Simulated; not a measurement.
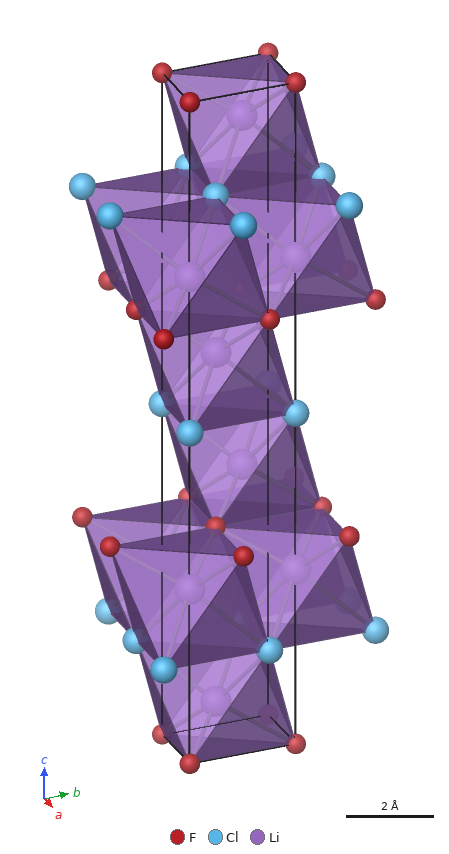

View slightly off an axis, drawn as a polyhedral model. The edges of the conventional unit cell are marked. Some neighbours outside the box are added.

Li$_{2}$ClF, space group R-3m (No. 166), a = 3.250 Å, b = 3.250 Å, c = 15.611 Å, α = 90.00°, β = 90.00°, γ = 120.00°. It goes back to a structure type filled with these elements by a generator (whether the compound takes this form wasn't checked). The cell was then strained or its atoms displaced on purpose. It was run through an electronic-structure code as a DFT input.

This one geometry was computed with an electronic-structure code (DFT, plane waves, PAW) at three levels of theory: PBE, HSE06 and r2SCAN. It was relaxed with r2SCAN and then strained.

Which level gives the highest pressure at this volume, and what does that say about its equilibrium volume?

Highest: PBE (3.3 GPa), which points to the largest equilibrium volume. Lowest, with the smallest volume: HSE06 (2.0 GPa) and r2SCAN (1.7 GPa). Levels within 0.5 GPa of each other can't be told apart.

How does the band gap change with the level of theory?

PBE: a gap of 4.90 eV, direct; r2SCAN: a gap of 5.60 eV, direct; HSE06: a gap of 6.35 eV, direct.

Collect the results in a table.

| level | cutoff (eV) | k-mesh of the run's cell | gap (eV) | pressure (GPa) |
| --- | --- | --- | --- | --- |
| PBE | 420 | 10×10×10 | 4.90 | 3.3 |
| HSE06 | 420 | 6×6×6 | 6.35 | 2.0 |
| r2SCAN | 500 | 10×10×10 | 5.60 | 1.7 |

Gaps are taken on the k-mesh, the band path or extra points of each run.

Wall times with 4 atoms in the input: PBE single point, 3.1 s; r2SCAN single point, 7.2 s; HSE06 single point, 1.8 min. They ran on 4 threads (processor not recorded). Launch command: `dft run input.yaml --threads 4 --pin off --max-ram 3686MiB --backend cpu --events-out ev --progress --plain --runs-dir out`. This isn't a like-for-like benchmark. The program was a development build.
